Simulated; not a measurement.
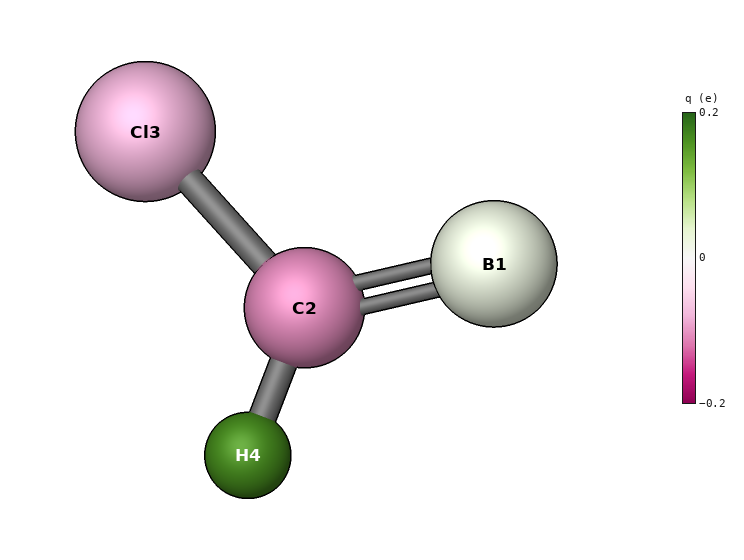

Atoms are coloured by their Mulliken charges. The species is neutral and a spin doublet. The geometry was computed by an optimisation with PBE0-D4/def2-TZVP. No frequency run is at hand to confirm it as a minimum. Method: UKS PBE0-D4/def2-TZVP.

> Which atom carries the highest charge (most positive or least negative)?

H4 (0.17 e).

> And the lowest?

C2 (−0.11 e).

Give the Mulliken charges atom by atom.

```json
{"atom": "B1", "value (e)": "0.02"}
{"atom": "C2", "value (e)": "−0.11"}
{"atom": "Cl3", "value (e)": "−0.08"}
{"atom": "H4", "value (e)": "0.17"}
```

Mulliken values depend strongly on the basis set and can even reverse the polarity of a bond.

The PBE0-D4/def2-TZVP relaxation behind this (4 atoms in its input) took 9.5 s (wall time) on 2 threads of AMD EPYC 9R45. The host was shared with other jobs. The program was a development build.
